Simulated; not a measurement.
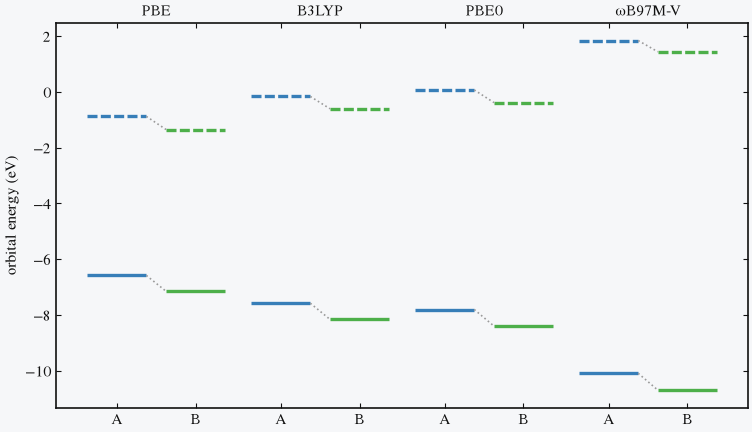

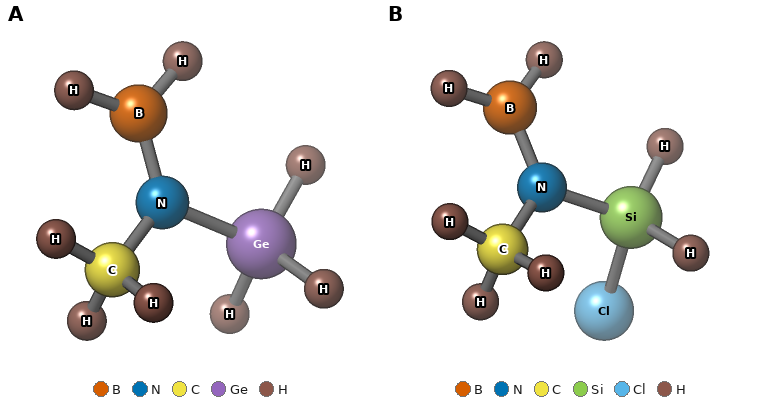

One change: A, CH₈BGeN (SMILES B[N](C)[GeH3]), becomes B, CH₇BClNSi (SMILES BN(C)[SiH2]Cl). GeH₃ on N is replaced by SiH₂Cl (bound through Si). HOMO (solid) and LUMO (dashed) computed in def2-TZVPP at PBE0-D4/def2-TZVP geometries, both minima by their frequencies, gas phase. Empty levels above zero depend strongly on the basis.

Q: What does the change do to HOMO and LUMO?

A: PBE: the HOMO falls by 0.57 eV, the LUMO falls by 0.47 eV, and the separation goes from 5.70 to 5.80 eV. B3LYP: the HOMO falls by 0.58 eV, the LUMO falls by 0.44 eV, and the separation goes from 7.41 to 7.55 eV. PBE0: the HOMO falls by 0.59 eV, the LUMO falls by 0.45 eV, and the separation goes from 7.87 to 8.01 eV. ωB97M-V: the HOMO falls by 0.61 eV, the LUMO falls by 0.40 eV, and the separation goes from 11.93 to 12.13 eV.

Q: Do the functionals agree on the effect?

A: They agree on the direction for both levels; the HOMO shift lies between −0.61 and −0.57 eV and the LUMO shift between −0.47 and −0.40 eV, while the separations themselves differ by up to 6.3 eV between functionals.

Known limits of this run: one conformer of each flexible molecule.
